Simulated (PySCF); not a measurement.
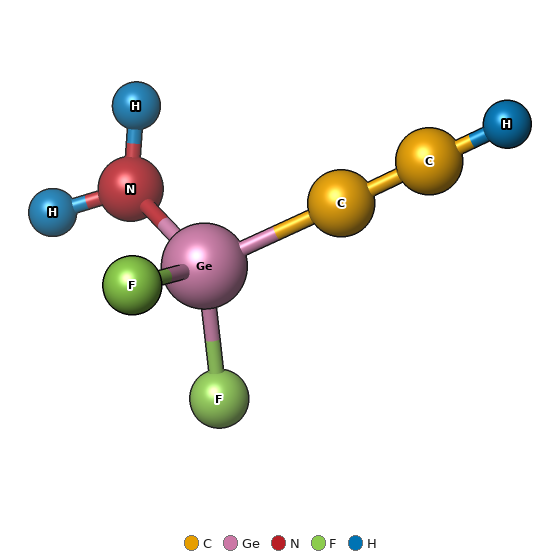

Geometry used (C₂H₃F₂GeN, SMILES C#[C][Ge]([NH2])([F])[F], singlet).

Simulated rotational absorption lines between 6 and 18 GHz at 10 K: rigid rotor with the equilibrium constants and dipole of one optimised conformer (PBE0-D3(BJ)/def2-SVP, PySCF), commonest isotopes; no centrifugal distortion, hyperfine structure, internal rotation or nuclear-spin weights; lines within 1 MHz of each other are summed.

Q: What are the rotational constants, and what kind of rotor is it?

A: Rotational constants A, B, C = 3.443, 1.947, 1.877 GHz; Ray's κ = −0.91, a near-prolate asymmetric top.

Q: Which dipole components drive the lines?

A:
|μa|, |μb|, |μc| = 1.71, 2.75, 1.27 D; b-type lines carry 78 % of the intensity in this range.

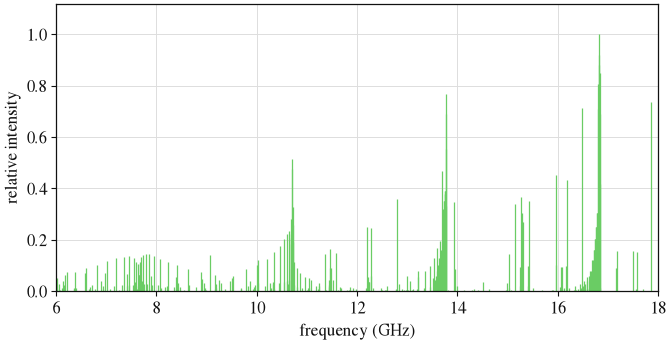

Note: coarse grid, loose stop and no frequency check, small forces are noise and the end may be a saddle.

Run time: the PBE0-D3(BJ)/def2-SVP geometry optimisation behind this (9 atoms in its input) needed 2.1 min of wall time on one thread of Arm Neoverse N1, with a peak memory of 0.48 GiB. The host was shared with other jobs, which can slow a run.
